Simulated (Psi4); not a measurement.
# SiCl3 (SMILES Cl[Si](Cl)Cl): UPBE/cc-pCVDZ

What is the vertical ionisation energy of SiCl3 at UPBE/cc-pCVDZ? 

The calculation is run with Psi4 1.11.

## 1. The molecule

The species is SiCl3 (4 atoms), meant as a doublet with charge 0. SMILES: `Cl[Si](Cl)Cl`. Geometry: relaxed at PBE0-D4/def2-TZVP.

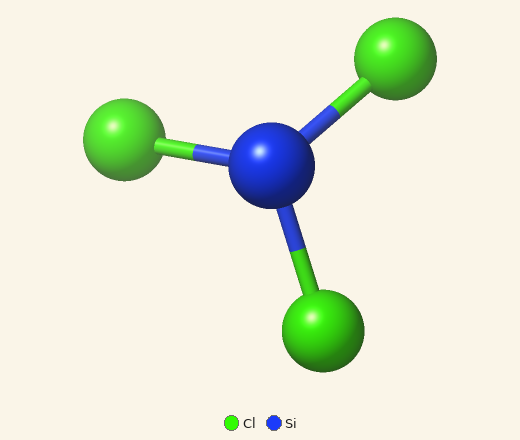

The structure, seen from a chosen angle (chlorine green, silicon blue).

## 2. A single-point energy at UPBE/cc-pCVDZ

The input, cl3si.dat:

```
memory 1.6 GB

molecule {
  0 2
  Cl    -2.88145439    -1.11796198     1.94660688
  Si     0.21939720     0.73585935     0.58694893
  Cl     3.20251886    -1.70793447     0.41385002
  Cl    -0.54046167     2.08984812    -2.94740584
  units bohr
  symmetry c1
}

set {
  basis                cc-pCVDZ
  reference            uks
  puream               true
  scf_type             pk
  dft_radial_points    99
  dft_spherical_points 590
  maxiter              100
}

energy("pbe")
```

Started as:

```bash
$ psi4 -i cl3si.dat -o cl3si.out -n 1
```

cl3si.out:

```text
[...]
  Running in c1 symmetry.
[...]
  Nuclear repulsion =  322.527487457441566
[...]
  Multiplicity = 2
[...]
  Nalpha       = 33
  Nbeta        = 32
[...]
    Number of basis functions: 108
[...]
   @UKS iter   1: -1669.42854559260854    9.68406e-02   5.33289e-03 ADIIS/DIIS
[...]
   @UKS iter   8: -1669.50524322420461   -1.01456e-07   4.91467e-07 DIIS
[...]
   @S^2 Observed:                7.516723697E-01
[...]
    Orbital Energies [Eh]
    ---------------------
    Alpha Occupied:
       1A   -100.670788     2A   -100.670786     3A   -100.670779
       4A    -65.507758     5A     -9.187734     6A     -9.187680
       7A     -9.187676     8A     -7.007876     9A     -7.007873
      10A     -7.007865    11A     -7.000529    12A     -7.000527
      13A     -7.000522    14A     -6.999826    15A     -6.999824
      16A     -6.999819    17A     -5.150369    18A     -3.560609
      19A     -3.560609    20A     -3.560504    21A     -0.804830
      22A     -0.770816    23A     -0.770807    24A     -0.495616
      25A     -0.398419    26A     -0.398405    27A     -0.357504
      28A     -0.326798    29A     -0.326781    30A     -0.307200
      31A     -0.307186    32A     -0.293096    33A     -0.213930
[...]
  @UKS Final Energy: -1669.50524322420461
   => Energetics <=
    Nuclear Repulsion Energy =            322.5274874574415662
    One-Electron Energy =               -2950.6361117055907926
    Two-Electron Energy =                1063.6737143940952137
    DFT Exchange-Correlation Energy =    -105.0703333701506637
    Empirical Dispersion Energy =           0.0000000000000000
    VV10 Nonlocal Energy =                  0.0000000000000000
    Total Energy =                      -1669.5052432242046052
  UHF NO Occupations:
  HONO-2 :   31  A 1.9998613
  HONO-1 :   32  A 1.9994868
[...]
 Multipole Moments:
 ------------------------------------------------------------------------------------
     Multipole            Electronic (a.u.)      Nuclear  (a.u.)        Total (a.u.)
 ------------------------------------------------------------------------------------
 L = 1.  Multiply by 2.5417464519 to convert [e a0] to [Debye]
 Dipole X            :         -0.0492363            0.0921694            0.0429331
 Dipole Y            :         -0.1653243            0.3091565            0.1438322
 Dipole Z            :         -0.1318189            0.2465790            0.1147601
 Magnitude           :                                                    0.1889467
[...]
```

It took 49 s on 1 thread of Intel Xeon Platinum 8259CL at 2.50GHz (Skylake/Cascade Lake), shared host; peak memory 0.65 GiB.

## 3. The singlet cation, same level

The input, job.inp:

```
memory 1.6 GB

molecule molecule1 {
  1 1
  Cl    -2.88145439    -1.11796198     1.94660688
  Si     0.21939720     0.73585935     0.58694893
  Cl     3.20251886    -1.70793447     0.41385002
  Cl    -0.54046167     2.08984812    -2.94740584
  units bohr
  symmetry c1
}

set puream true
set scf_type pk
set dft_radial_points 99
set dft_spherical_points 590

e_tot = energy('pbe/cc-pCVDZ')
```

Started as:

```bash
$ psi4 -i job.inp -o job.out -n 1
```

job.out:

```text
[...]
  Running in c1 symmetry.
[...]
  Nuclear repulsion =  322.527487457441566
[...]
  Multiplicity = 1
[...]
  Nalpha       = 32
  Nbeta        = 32
[...]
    Number of basis functions: 108
[...]
   @RKS iter   1: -1669.12308008458012    4.02306e-01   4.69674e-03 DIIS/ADIIS
[...]
   @RKS iter   9: -1669.17760107688855   -3.92924e-09   5.85791e-07 DIIS
[...]
    Orbital Energies [Eh]
    ---------------------
    Doubly Occupied:
       1A   -100.906346     2A   -100.906342     3A   -100.906339
       4A    -65.782752     5A     -9.420978     6A     -9.420924
       7A     -9.420920     8A     -7.242769     9A     -7.242765
      10A     -7.242759    11A     -7.233673    12A     -7.233669
      13A     -7.233667    14A     -7.231826    15A     -7.231823
      16A     -7.231820    17A     -5.420824    18A     -3.833507
      19A     -3.829733    20A     -3.829732    21A     -1.028761
      22A     -0.992840    23A     -0.992831    24A     -0.719819
      25A     -0.619182    26A     -0.619167    27A     -0.574625
      28A     -0.541754    29A     -0.541735    30A     -0.521030
      31A     -0.521016    32A     -0.505790
[...]
  @RKS Final Energy: -1669.17760107688855
   => Energetics <=
    Nuclear Repulsion Energy =            322.5274874574415662
    One-Electron Energy =               -2935.3868387662469104
    Two-Electron Energy =                1048.3848162271378897
    DFT Exchange-Correlation Energy =    -104.7030659952210527
    Empirical Dispersion Energy =           0.0000000000000000
    VV10 Nonlocal Energy =                  0.0000000000000000
    Total Energy =                      -1669.1776010768885499
[...]
 Multipole Moments:
 ------------------------------------------------------------------------------------
     Multipole            Electronic (a.u.)      Nuclear  (a.u.)        Total (a.u.)
 ------------------------------------------------------------------------------------
 L = 1.  Multiply by 2.5417464519 to convert [e a0] to [Debye]
 Dipole X            :          0.0752402            0.0921694            0.1674096
 Dipole Y            :          0.2521787            0.3091565            0.5613353
 Dipole Z            :          0.2009476            0.2465790            0.4475266
 Magnitude           :                                                    0.7371590
[...]
```

It took 44 s on 1 thread of Intel Xeon Platinum 8259CL at 2.50GHz (Skylake/Cascade Lake), shared host; peak memory 0.65 GiB.

## 4. Summary of results

At UPBE/cc-pCVDZ:

```
                                          quantity           value
                       doublet SiCl3: total energy  -1669.50524 Eh
                      doublet SiCl3: dipole moment          0.48 D
 doublet SiCl3: HOMO energy (highest over α and β)        -5.82 eV
  doublet SiCl3: LUMO energy (lowest over α and β)        -4.30 eV
                               doublet SiCl3: ⟨S²⟩           0.752
                      singlet cation: total energy  -1669.17760 Eh
                       singlet cation: HOMO energy       -13.76 eV
                       singlet cation: LUMO energy       -11.85 eV
                     singlet cation: HOMO–LUMO gap         1.91 eV
vertical ionisation energy (to the singlet cation)        8.916 eV
```

Removing an electron at fixed nuclei costs 8.92 eV (206 kcal/mol). Only the singlet of the ionised species was computed; a triplet could lie lower.
